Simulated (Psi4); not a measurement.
## Run report: GeH$_{3}$, single-point calculation (part 1 of 2)

System: GeH$_{3}$, multiplicity 2.
Method: CCSD(T)/def2-TZVPP, UHF (Psi4 1.11).

A bond length was changed on purpose from its optimised value.

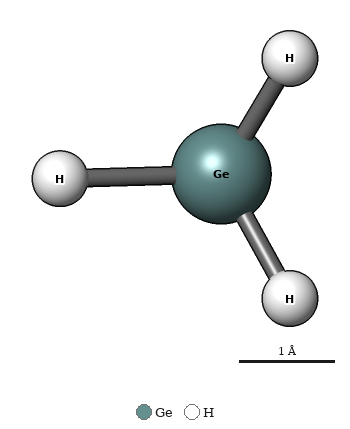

*The structure as given in the input (ball-and-stick view, seen at a tilt). Sticks mark near contacts.*

**The input (job.py)**
```python
import psi4

psi4.set_memory('2200 MB')
psi4.set_num_threads(1)
psi4.core.set_output_file('run.log', False)

m = psi4.geometry("""
0 2
Ge
H 1 1.539089
H 1 1.539135 2 111.11836
H 1 1.77 2 111.11763 3 124.27886
units angstrom
symmetry c1
no_reorient
no_com
""")

options = {'basis': 'def2-TZVPP', 'reference': 'uhf', 'puream': True, 'e_convergence': 1e-09, 'd_convergence': 1e-08, 'scf_type': 'pk', 'num_frozen_docc': 9, 'maxiter': 100}
psi4.set_options(options)

e_tot, wfn = psi4.energy('ccsd(t)', molecule=m, return_wfn=True)
print(f'ccsd(t) energy: {e_tot:.10f} Eh')
```

Command:
```bash
python job.py
```

**The program's output**
```
=> Loading Basis Set <=

    Name: DEF2-TZVPP
    Role: ORBITAL
    Keyword: BASIS

         ---------------------------------------------------------
                                   SCF
                              UHF Reference
                        1 Threads,   2098 MiB Core
         ---------------------------------------------------------

  ==> Geometry <==

    Molecular point group: c1
    Full point group: C1

    Geometry (in Angstrom), charge = 0, multiplicity = 2:

       Center              X                  Y                   Z               Mass
    ------------   -----------------  -----------------  -----------------  -----------------
         GE          -0.017870198577    -0.006625144678    -0.004542964471    73.921177761000
         H           -0.017870198577    -0.006625144678     1.534546035529     1.007825032230
         H           -0.017870198577     1.429138668490    -0.559086759875     1.007825032230
         H            1.346470021229    -0.936577491495    -0.642245400776     1.007825032230

  Running in c1 symmetry.

  Rotational constants: A =      4.27572  B =      3.62132  C =      2.33886 [cm^-1]
  Rotational constants: A = 128182.93896  B = 108564.37104  C =  70117.35347 [MHz]
  Nuclear repulsion =   32.167329184550184

  Charge       = 0
  Multiplicity = 2
  Electrons    = 35
  Nalpha       = 18
  Nbeta        = 17

  ==> Algorithm <==

  SCF Algorithm Type is PK.
  DIIS enabled.
  MOM disabled.
  Fractional occupation disabled.
  Guess Type is SAD.
  Energy threshold   = 1.00e-09
  Density threshold  = 1.00e-08
  Integral threshold = 1.00e-12

  ==> Primary Basis <==

  Basis Set: DEF2-TZVPP
    Blend: DEF2-TZVPP
    Number of shells: 34
    Number of basis functions: 90
    Number of Cartesian functions: 100
    Spherical Harmonics?: true
    Max angular momentum: 3

  ==> Integral Setup <==

  Using in-core PK algorithm.
   Calculation information:
      Number of atoms:                   4
      Number of AO shells:              34
      Number of primitives:             62
      Number of atomic orbitals:       100
      Number of basis functions:        90

      Integral cutoff                 1.00e-12
      Number of threads:                 1

  Performing in-core PK
  Using 16773120 doubles for integral storage.
  We computed 177041 shell quartets total.
  Whereas there are 177310 unique shell quartets.

  ==> DiskJK: Disk-Based J/K Matrices <==

    J tasked:                  Yes
    K tasked:                  Yes
    wK tasked:                  No
    Memory [MiB]:             1573
    Schwarz Cutoff:          1E-12

  Minimum eigenvalue in the overlap matrix is 6.5217497040E-03.
  Reciprocal condition number of the overlap matrix is 1.4529813624E-03.
    Using symmetric orthogonalization.

  ==> Pre-Iterations <==

  SCF Guess: Superposition of Atomic Densities via on-the-fly atomic UHF (no occupation information).

   -------------------------
    Irrep   Nso     Nmo
   -------------------------
     A         90      90
   -------------------------
    Total      90      90
   -------------------------

  ==> Iterations <==

                        Total Energy        Delta E     RMS |[F,P]|

   @UHF iter SAD: -2072.77053812972144   -2.07277e+03   0.00000e+00
   @UHF iter   1: -2075.73730383701150   -2.96677e+00   3.05445e-02 ADIIS/DIIS
   @UHF iter   2: -2076.21945936110205   -4.82156e-01   2.85570e-02 ADIIS/DIIS
   @UHF iter   3: -2077.04896424539129   -8.29505e-01   1.84909e-03 ADIIS/DIIS
   @UHF iter   4: -2077.05501537002647   -6.05112e-03   3.49239e-04 ADIIS/DIIS
   @UHF iter   5: -2077.05562086268401   -6.05493e-04   6.59969e-05 DIIS
   @UHF iter   6: -2077.05571353760752   -9.26749e-05   2.35446e-05 DIIS
   @UHF iter   7: -2077.05572729407641   -1.37565e-05   9.26514e-06 DIIS
   @UHF iter   8: -2077.05572949875113   -2.20467e-06   3.86177e-06 DIIS
   @UHF iter   9: -2077.05572992008729   -4.21336e-07   1.69770e-06 DIIS
   @UHF iter  10: -2077.05573001036373   -9.02764e-08   8.11966e-07 DIIS
   @UHF iter  11: -2077.05573003503923   -2.46755e-08   3.79032e-07 DIIS
   @UHF iter  12: -2077.05573004086227   -5.82304e-09   1.87692e-07 DIIS
   @UHF iter  13: -2077.05573004233747   -1.47520e-09   4.87786e-08 DIIS
   @UHF iter  14: -2077.05573004241114   -7.36691e-11   1.38911e-08 DIIS
   @UHF iter  15: -2077.05573004241705   -5.91172e-12   4.72045e-09 DIIS
  Energy and wave function converged.

  ==> Post-Iterations <==

   @Spin Contamination Metric:   4.506085865E-03
   @S^2 Expected:                7.500000000E-01
   @S^2 Observed:                7.545060859E-01
   @S   Expected:                5.000000000E-01
   @S   Observed:                5.000000000E-01

    Orbital Energies [Eh]
    ---------------------

    Alpha Occupied:

       1A   -405.245401     2A    -52.151850     3A    -46.241493
       4A    -46.238644     5A    -46.238254     6A     -7.196145
       7A     -5.175824     8A     -5.168100     9A     -5.168082
      10A     -1.644283    11A     -1.643253    12A     -1.642951
      13A     -1.639865    14A     -1.638969    15A     -0.725890
      16A     -0.486050    17A     -0.453832    18A     -0.333351

    Alpha Virtual:

      19A      0.117197    20A      0.148899    21A      0.153486
      22A      0.253242    23A      0.285387    24A      0.285662
      25A      0.299099    26A      0.304523    27A      0.412555
      28A      0.475868    29A      0.492673    30A      0.508031
      31A      0.542997    32A      0.627587    33A      0.661837
      34A      0.795856    35A      0.849940    36A      0.863399
      37A      0.960877    38A      1.005081    39A      1.016867
      40A      1.081613    41A      1.088409    42A      1.112148
      43A      1.188521    44A      1.223031    45A      1.318612
      46A      1.361772    47A      1.420908    48A      1.426278
      49A      1.501421    50A      1.544192    51A      1.584453
      52A      1.699766    53A      1.719039    54A      1.723775
      55A      2.724260    56A      2.746659    57A      2.761358
      58A      2.930964    59A      2.942832    60A      2.956712
      61A      2.999945    62A      3.037176    63A      3.446977
      64A      3.465451    65A      3.482124    66A      3.557056
      67A      3.570261    68A      3.588711    69A      3.693452
      70A      3.781642    71A      3.819232    72A      3.858036
      73A      3.911965    74A      3.936878    75A      3.944680
      76A      4.079835    77A      4.105852    78A      4.136169
      79A      4.168579    80A      4.182049    81A      4.241683
      82A      4.333084    83A      4.338293    84A      4.402049
      85A      4.459939    86A      4.707827    87A      4.848279
      88A      5.393432    89A      5.436955    90A      6.754282

    Beta Occupied:

       1A   -405.242920     2A    -52.150543     3A    -46.238379
       4A    -46.237920     5A    -46.237248     6A     -7.190771
       7A     -5.167449     8A     -5.167379     9A     -5.163163
      10A     -1.641259    11A     -1.641212    12A     -1.639621
      13A     -1.638459    14A     -1.637791    15A     -0.676222
      16A     -0.474362    17A     -0.439930

    Beta Virtual:

      18A      0.034206    19A      0.132115    20A      0.166480
      21A      0.175239    22A      0.290308    23A      0.300900
      24A      0.307264    25A      0.313323    26A      0.316933
      27A      0.451738    28A      0.508372    29A      0.515706
      30A      0.528013    31A      0.552510    32A      0.640690
      33A      0.675758    34A      0.798340    35A      0.862138
      36A      0.876193    37A      0.981141    38A      1.011854
      39A      1.025557    40A      1.109804    41A      1.118681
      42A      1.145048    43A      1.199950    44A      1.237499
      45A      1.338368    46A      1.386800    47A      1.435807
      48A      1.436936    49A      1.523121    50A      1.564048
      51A      1.592533    52A      1.707184    53A      1.727370
      54A      1.730334    55A      2.729680    56A      2.753448
      57A      2.767426    58A      2.943028    59A      2.952327
      60A      2.971434    61A      3.008226    62A      3.043247
      63A      3.449846    64A      3.467877    65A      3.484418
      66A      3.559801    67A      3.573102    68A      3.592782
      69A      3.697538    70A      3.785692    71A      3.821323
      72A      3.861864    73A      3.915746    74A      3.938887
      75A      3.948080    76A      4.082581    77A      4.108014
      78A      4.143960    79A      4.171905    80A      4.186347
      81A      4.245225    82A      4.340754    83A      4.343558
      84A      4.411905    85A      4.463973    86A      4.710436
      87A      4.850549    88A      5.397313    89A      5.440385
      90A      6.759696

    Final Occupation by Irrep:
              A
    DOCC [    17 ]
    SOCC [     1 ]
    NA   [    18 ]
    NB   [    17 ]

  @UHF Final Energy: -2077.05573004241705

   => Energetics <=

    Nuclear Repulsion Energy =             32.1673291845501836
    One-Electron Energy =               -2960.8292525985029897
    Two-Electron Energy =                 851.6061933715361647
    Total Energy =                      -2077.0557300424170535

  UHF NO Occupations:
  HONO-2 :   16  A 1.9997852
  HONO-1 :   17  A 1.9982363
  HONO-0 :   18  A 1.0000000
  LUNO+0 :   19  A 0.0017637
  LUNO+1 :   20  A 0.0002148
  LUNO+2 :   21  A 0.0002016
  LUNO+3 :   22  A 0.0000311

Computation Completed

Properties will be evaluated at   0.000000,   0.000000,   0.000000 [a0]

Properties computed using the SCF density matrix

 Multipole Moments:

 ------------------------------------------------------------------------------------
     Multipole            Electronic (a.u.)      Nuclear  (a.u.)        Total (a.u.)
 ------------------------------------------------------------------------------------

 L = 1.  Multiply by 2.5417464519 to convert [e a0] to [Debye]
 Dipole X            :         -1.5514666            1.3962870           -0.1551795
 Dipole Y            :         -0.4260290            0.5176553            0.0916263
 Dipole Z            :         -0.2921058            0.3549643            0.0628585
 Magnitude           :                                                    0.1908593

 ------------------------------------------------------------------------------------

	total time  =          2 seconds =       0.03 minutes
 MINTS: Wrapper to libmints.

   Calculation information:
      Number of threads:                 1
      Number of atoms:                   4
      Number of AO shells:              34
      Number of SO shells:              34
      Number of primitives:             62
      Number of atomic orbitals:       100
      Number of basis functions:        90

      Number of irreps:                  1
      Integral cutoff                 1.00e-12
      Number of functions per irrep: [  90 ]

 OEINTS: Overlap, kinetic, potential, dipole, and quadrupole integrals
         stored in file 35.

      Computing two-electron integrals...done
      Computed 5620742 non-zero two-electron integrals.
        Stored in file 33.

	Wfn Parameters:
	--------------------
	Wavefunction         = CCSD_T
	Number of irreps     = 1
	Number of MOs        = 90
	Number of active MOs = 81
	AO-Basis             = NONE
	Semicanonical        = false
	Reference            = UHF
	Print Level          = 1
```

Run time: the Psi4 run behind this (4 atoms in its input) took 74 s (wall time) on one thread of Intel Xeon Platinum 8488C (Sapphire Rapids). The host was shared, so the time is rough.
